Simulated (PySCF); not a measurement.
# Si2NH7O4: excited-state calculation

The run: excited-state calculation of Si2NH7O4. Method and program: TDDFT CAM-B3LYP/def2-SVPD, vertical, gas phase, core orbitals frozen in the response (PySCF 2.14.0).

The geometry comes from this level: PBE0-D3(BJ)/def2-SVP.

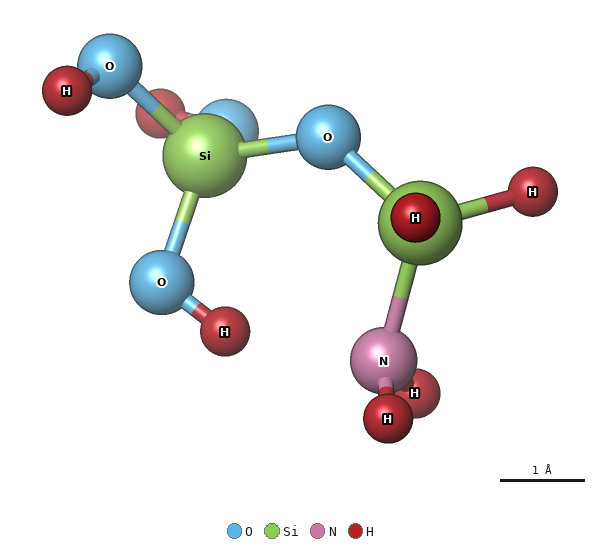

The input geometry (ball-and-stick view, seen at a tilt).

**The input**
```
{"job": {"kind": "uv", "xc": "CAM-B3LYP", "basis": "def2-SVPD", "nstates": 6, "ntriplets": 2, "ip": true}, "charge": 0, "multiplicity": 1}
O      1.595479     2.096249     1.064775
Si     0.971694     0.999661     0.007446
O     -0.503415     1.535918    -0.483919
O      2.075975     0.788406    -1.192248
O      0.769634    -0.505196     0.669907
Si    -0.463691    -1.603487     0.645736
N     -1.624485    -1.116699    -0.577267
H      0.939454     2.589458     1.565204
H     -1.104953     0.785130    -0.663551
H      2.530308     1.586811    -1.474323
H     -1.209474    -1.597338     1.935294
H      0.122986    -2.943440     0.370291
H     -1.493484    -1.460465    -1.525258
H     -2.607797    -1.179168    -0.328550
```

The first line tells a small driver script what to run in PySCF; the rest is the geometry in Å.

Launch command:
```bash
OMP_NUM_THREADS=1 python <driver script> task.json out
```

**Output**
```
coarse grid: 13000 points
cycle   1  E = -938.1650559145  dE =  8.850e-01  |g| = 1.251e+00  |ddm| = 5.815e+00
cycle   2  E = -938.0385203733  dE =  1.265e-01  |g| = 1.529e+00  |ddm| = 4.186e+00
cycle   3  E = -938.4581996173  dE = -4.197e-01  |g| = 7.652e-02  |ddm| = 1.886e+00
cycle   4  E = -938.4588792051  dE = -6.796e-04  |g| = 5.085e-02  |ddm| = 1.723e-01
cycle   5  E = -938.4593662241  dE = -4.870e-04  |g| = 9.398e-03  |ddm| = 6.038e-02
cycle   6  E = -938.4593823835  dE = -1.616e-05  |g| = 2.547e-03  |ddm| = 2.442e-02
cycle   7  E = -938.4593836052  dE = -1.222e-06  |g| = 8.931e-04  |ddm| = 3.495e-03
final grid: 117280 points
cycle   8  E = -938.6048816897  dE = -2.730e-05  |g| = 3.077e-03  |ddm| = 7.543e-02
cycle   9  E = -938.6048813620  dE =  3.276e-07  |g| = 3.568e-03  |ddm| = 9.847e-03
cycle  10  E = -938.6048839685  dE = -2.606e-06  |g| = 2.484e-04  |ddm| = 3.588e-03
cycle  11  E = -938.6048839838  dE = -1.528e-08  |g| = 1.900e-04  |ddm| = 1.018e-03
cycle  12  E = -938.6048839909  dE = -7.088e-09  |g| = 4.467e-05  |ddm| = 2.691e-04
cycle  13  E = -938.6048839913  dE = -4.441e-10  |g| = 1.029e-05  |ddm| = 9.950e-05
```

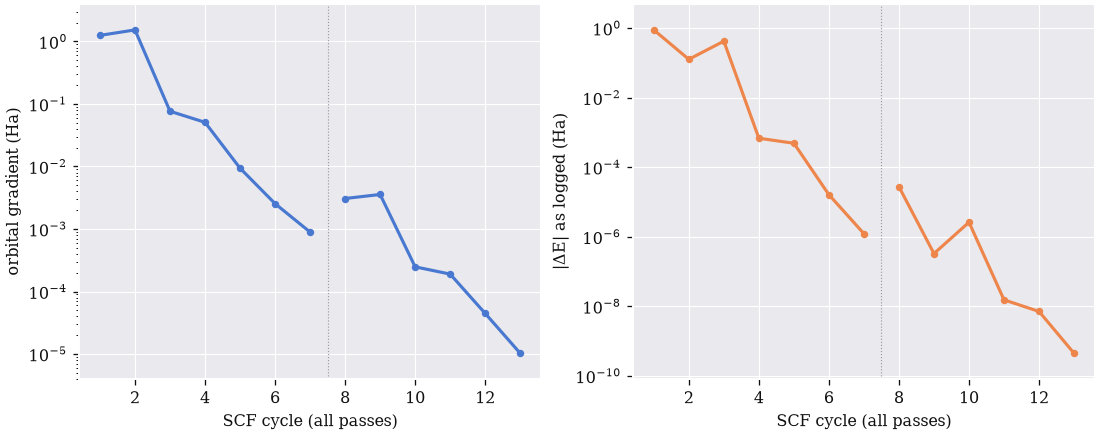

Convergence of the self-consistent field: orbital gradient and size of the energy change against the SCF cycle. The dotted line marks the change from a coarse to the final integration grid. The first 7 cycles use a coarse grid, the final grid takes over at cycle 8, and the field converges after 13 cycles in all.

```
converged SCF energy = -938.6048839913

Static polarisability (au): isotropic 69.973, principal 65.482 66.437 78.000

Singlet excitations
state   eV       nm        f      main configurations
  1   7.0862    175.0   0.05298   H->L 0.59, H->L+1 0.32
  2   7.8063    158.8   0.01720   H-1->L 0.66
  3   7.9795    155.4   0.00525   H->L+2 0.26, H->L+1 0.24, H-2->L 0.14
  4   8.1111    152.9   0.01881   H-2->L 0.45, H-1->L+1 0.18
  5   8.2323    150.6   0.01392   H-3->L 0.26, H-1->L+1 0.22, H-2->L+1 0.15
  6   8.4384    146.9   0.01331   H-1->L+2 0.20, H-3->L 0.17, H-3->L+1 0.09

Triplet excitations (Tamm-Dancoff, eV): 6.6946 7.5134
Vertical ionisation energy (delta-SCF) = 10.7300 eV
```

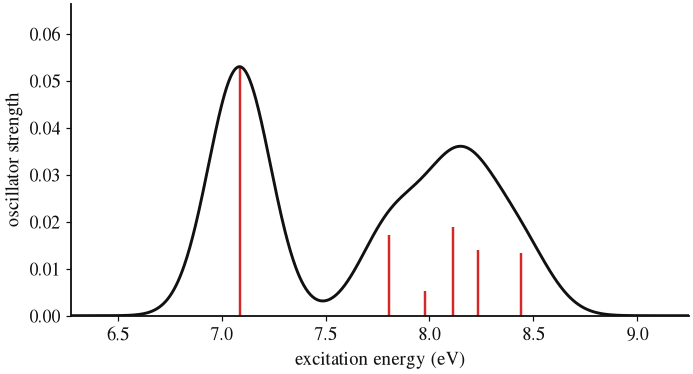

Computed excitations as sticks (degenerate states added up, dark ones marked on the axis), with a Gaussian envelope of 0.35 eV full width at half maximum, scaled to the tallest. Of the 6 states the lowest lies at 7.09 eV (f = 0.053); the strongest line is at 7.09 eV, or 175 nm (f = 0.053).

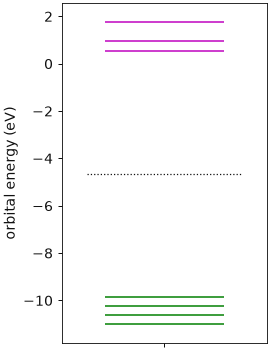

Orbital energies near the frontier; the dotted line parts filled from empty levels, and levels within 0.02 eV of each other stand side by side. Highest filled −9.85 eV, lowest empty 0.56 eV, 10.41 eV apart.

**Summary**

- outcome: converged
- total energy: −938.604884 hartree
- HOMO: −9.85 eV
- LUMO: 0.56 eV
- dipole moment: 3.04 D
- mean polarisability: 69.97 a.u.
- vertical ionisation energy: 10.73 eV
- lowest singlet excitation: 7.09 eV
- hardware: 1 CPU thread, shared host
- wall time: 4.4 min
- peak memory: 1.1 GiB

Hardware used: one thread of Arm Neoverse V1. The machine was shared with other jobs.
